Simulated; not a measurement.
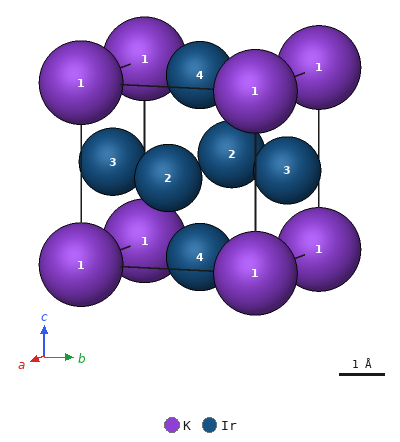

Figure 1. The structure as given in the input (spheres-only view of the cell of the calculation, seen slightly off an axis; atoms are numbered from 1 in the order of the input).

**Single-point calculation of KIr$_{3}$**

- system: KIr$_{3}$ (P4/mmm, 4 atoms in the cell)
- method: DFT PBE, scalar-relativistic, plane waves, PAW, no spin polarisation

The structure was made by swapping elements on the sites of another compound; it need not be a known phase. It belongs to a series of runs on one base structure; here: Cu3Pd type (P4/mmm, No. 123). Figures and captions count atoms from 1; the log counts them from 0 in places.

Input:
```yaml
crystal:
  lattice:
    - [4.2033916559, 0.0, 0.0]
    - [0.0, 4.2033916559, 0.0]
    - [0.0, 0.0, 4.1601866564]
  atoms:
    - { symbol: K, position: [0.0, 0.0, 0.0] }
    - { symbol: Ir, position: [0.0, 0.5, 0.5] }
    - { symbol: Ir, position: [0.5, 0.0, 0.5] }
    - { symbol: Ir, position: [0.5, 0.5, 0.0] }
basis:
  ecutwfc: 420
kpoints:
  mp_grid: { grid: [4, 4, 4] }
hamiltonian:
  xc: pbe
scf:
  occupations: { method: gaussian, width: 0.1 }
  lower_state_search: "off"
output:
  forces: true
  stress: true
  eigenvalues: true
```

Launch command:
```bash
dft run input.yaml --threads 1 --pin off --max-ram 2560MiB --backend cpu --events-out ev --progress --plain --runs-dir out
```

Output:
```
Engine: dft, aarch64-unknown-linux-gnu
Pseudopotentials: kind: paw
Pseudopotential: K, paw, valence charge 9, recommended cutoff 420 eV (normal), K.paw
Pseudopotential: Ir, paw, valence charge 17, recommended cutoff 420 eV (normal), Ir.paw
Functional definition: PBE
  parameter kappa = 0.804
  parameter beta = 0.06672455060314922
  exchange = pbe_x(kappa = kappa, mu = beta*pi^2/3)
  correlation = pbe_c(beta = beta)
Crystal: 4 atoms, lattice volume = 73.504 Å³
Basis set: ecut = 420 eV, 1401 PW (Γ), exchange–correlation on 60×60×60 points (8 copies of the dense FFT grid, shifted against one another)
Bands: 36, of which v1, the nominal top of the filled ones, is band 30 counted from 1 (29 counted from 0)
Symmetry: 16 space group operations
Space group: P4/mmm (ITA 123), of the structure as read, at distance tolerance 4.2e-5 Å
k-points: 18 of 64
Non-local potential: K, projectors of the file, l = 0: 3, l = 1: 2, l = 2: 2
Non-local potential: Ir, projectors of the file, l = 0: 3, l = 1: 2, l = 2: 2, l = 3: 1
PAW form: soft (Blöchl's): semilocal exchange-correlation on the pseudo side does not see the compensation charge
PAW one-centre angular grid: K, 110 points (default); XC on 64 Gauss nodes
PAW one-centre angular grid: Ir, 590 points (default); XC on 64 Gauss nodes
Initial density: superposition of atomic densities (neutral atoms: chi_scale 0, normalization atom), corrected by the library's trained network
Initial wavefunctions: pseudopotential atomic-orbital guess
Functional: x = pbe(κ = 0.804, μ = 0.2195149727645171), c = pbe(β = 0.06672455060314922)
SCF iter   1: F=—  HF=-37338.433504 eV  |F-HF|=—  |Δ(HF+E_count)|=         —  Δρ=4.90e-3  dr2=5.23e-3  ethr=1.77e-3  ⟨swp⟩=6.4  Hψ=2412  notcnv=0
preconditioner: auto → Kerker (q_TF=auto, 2.638 Å⁻¹)  [metal: Δε(μ)=0.023 eV  Ē_g=6.565 eV  σ=0.100 eV  W_gap=0.13  n_scr=26 (ndim 8)  ℏωp=25.3 eV  f_vac=0.000  D(μ)=5.67/eV (n_scr^D=80)]
SCF iter   2: F=—  HF=-37338.433791 eV  |F-HF|=—  |Δ(HF+E_count)|=   2.87e-4  Δρ=2.60e-3  dr2=1.66e-3  ethr=8.72e-6  ⟨swp⟩=2.0  Hψ=894  notcnv=0
SCF iter   3: F=—  HF=-37338.433714 eV  |F-HF|=—  |Δ(HF+E_count)|=   7.70e-5  Δρ=3.08e-4  dr2=5.42e-5  ethr=2.76e-6  ⟨swp⟩=2.1  Hψ=863  notcnv=0
SCF iter   4: F=—  HF=-37338.433708 eV  |F-HF|=—  |Δ(HF+E_count)|=   6.18e-6  Δρ=9.42e-5  dr2=6.23e-6  ethr=9.03e-8  ⟨swp⟩=2.8  Hψ=964  notcnv=0
SCF iter   5: F=—  HF=-37338.433708 eV  |F-HF|=—  |Δ(HF+E_count)|=   4.05e-8  Δρ=2.60e-5  dr2=5.03e-7  ethr=1.04e-8  ⟨swp⟩=2.4  Hψ=877  notcnv=0
SCF iter   6: F=-37338.433708 eV  HF=-37338.433708 eV  |F-HF|=1.33e-9  |Δ(HF+E_count)|=   4.07e-8  Δρ=5.59e-6  dr2=2.23e-8  ethr=1.67e-10  ⟨swp⟩=6.1  Hψ=2303  notcnv=0
SCF 1 converged in 6 iterations: F = -37338.433708 eV  dr2 = 2.23e-8
  greatest PAW one-centre occupation: 1.000 electrons in one spin orbital (limit 2), on the Ir atom at site 3 (counted from 0), in its partial waves of l = 0
SCF converged after 6 iterations
Free energy (F): -37338.433708 eV
Harris-Foulkes:  -37338.433708 eV  (|F-HF|=1.33e-9)
Internal energy: -37338.405459 eV  (E = F + TS)
E sigma→0 (E₀):  -37338.419583 eV
Entropy (-TS):   -0.028250 eV (-7.062 meV/atom)
Fermi energy:    15.688512 eV
--- Per-component energies (eV) ---
  E_band       = -654.770002
  E_kinetic    = 2117.469828
  E_local      = -4830.743175  (includes V_loc(G=0)·N_el)
  E_nonlocal   = 236.727280
  E_hartree    = 1802.358944
  E_xc         = -932.509212
  E_vxc        = -1056.185448  (∫ρ·V_xc dr)
  E_paw        = -28453.421387  (= ΣΔE_a)
  E_vpaw       = -726.758702  (= ΣTr[D̂ρ^β])
  E_aug_tail   = 0.000178  (compensation charges beyond the density's cutoff)
  E_ewald      = -7278.287915
  E_smearing   = -0.028250  (= −TS)
  E_closure    = 0.000000  (closes the sum)
  Σ components = -37338.433708   (vs F -37338.433708, Δ=0.00e0)
--- Forces (eV/Å), atoms counted from 1 ---
  atom   1  K     -0.00000000     0.00000000     0.00000000
  atom   2  Ir     0.00000000    -0.00000000     0.00000000
  atom   3  Ir     0.00000000     0.00000000     0.00000000
  atom   4  Ir     0.00000000    -0.00000000     0.00000000
  max |Σ_I F_I| component: 7.93e-29 eV/Å
--- Stress (GPa, compression-positive) ---
      -11.037694       0.000000       0.000000
        0.000000     -11.037694       0.000000
        0.000000       0.000000     -10.079654
  P = ⅓ Tr σ = -10.7183 GPa (-107.183 kbar)
--- Band table (eV; the first three rows and the last of 18) ---
  k-point 0: bands = ["-75.5922", "-75.5629", "-75.5542", "-32.6299", "-32.6110", "-32.6110", "-32.3543", "-32.3543", "-32.3379", "-32.3255", "-32.3255", "-32.3255", "-12.3660", "3.9121", "3.9121", "3.9184", "8.8733", "11.7999", "11.9332", "11.9800", "12.0006", "12.0006", "12.0116", "14.8929", "14.8929", "14.9249", "15.9789", "16.0465", "16.9413", "17.2359", "17.2940", "17.2940", "19.6154", "19.6154", "19.7772", "21.9331"]
  k-point 1: bands = ["-75.5908", "-75.5643", "-75.5542", "-32.6125", "-32.5994", "-32.5994", "-32.3652", "-32.3652", "-32.3457", "-32.3389", "-32.3264", "-32.3264", "-12.3543", "3.6731", "3.8770", "3.8770", "9.6329", "12.1914", "12.2179", "12.3823", "12.4557", "12.4557", "12.4991", "14.6358", "15.0224", "15.0224", "15.5228", "15.7946", "15.7946", "15.9686", "16.3991", "16.7942", "17.2374", "20.7383", "20.7383", "21.9706"]
  k-point 2: bands = ["-75.5892", "-75.5659", "-75.5542", "-32.5920", "-32.5865", "-32.5865", "-32.3779", "-32.3779", "-32.3690", "-32.3399", "-32.3268", "-32.3268", "-12.3426", "3.4550", "3.8427", "3.8427", "10.8187", "12.4200", "12.5992", "12.8609", "13.4375", "13.6860", "13.6860", "13.7726", "13.7726", "14.3009", "14.6686", "14.8544", "15.2621", "15.4123", "15.4123", "16.1385", "17.2388", "20.9877", "20.9877", "22.3250"]
  k-point 17: bands = ["-75.5891", "-75.5600", "-75.5600", "-32.7482", "-32.4926", "-32.4839", "-32.4565", "-32.4565", "-32.4333", "-32.2761", "-32.2761", "-32.2646", "-12.3355", "3.7522", "3.7642", "3.7642", "11.1486", "11.1486", "11.1552", "12.6921", "13.6351", "13.7173", "13.7173", "14.6828", "14.6918", "14.6918", "15.4515", "15.5058", "16.0269", "16.9178", "16.9178", "16.9530", "18.7554", "18.7554", "18.8233", "19.9382"]
```

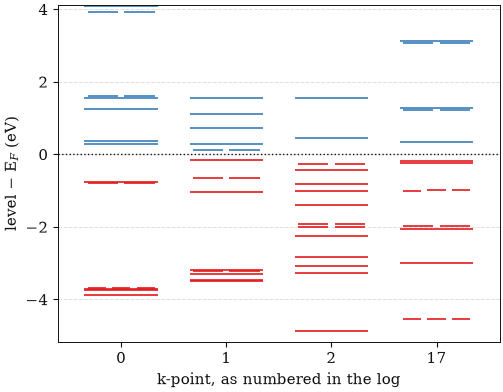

Figure 2. Kohn–Sham levels near the Fermi level (dotted) at the few k-points that the log prints; levels within 0.02 eV of each other stand side by side. The system is metallic on the full mesh.

Results in brief:

```csv
quantity,value
outcome,converged
space group (tolerance 0.01 Å),P4/mmm (123)
electrons treated,60
free energy,−37338.4337 eV
Fermi energy,15.689 eV
gap on the k-point mesh,none (metallic)
pressure,−10.72 GPa
largest force (length of the vector),under 0.001 eV/Å
hardware,"1 thread of Arm Neoverse V2, 24 GiB of memory available, shared host"
wall time,2.4 s
peak memory,0.33 GiB
```

Spin–orbit coupling is left out, which matters for Ir. The cell is under a tension of 10.7 GPa at this level, so it is not at its equilibrium volume.
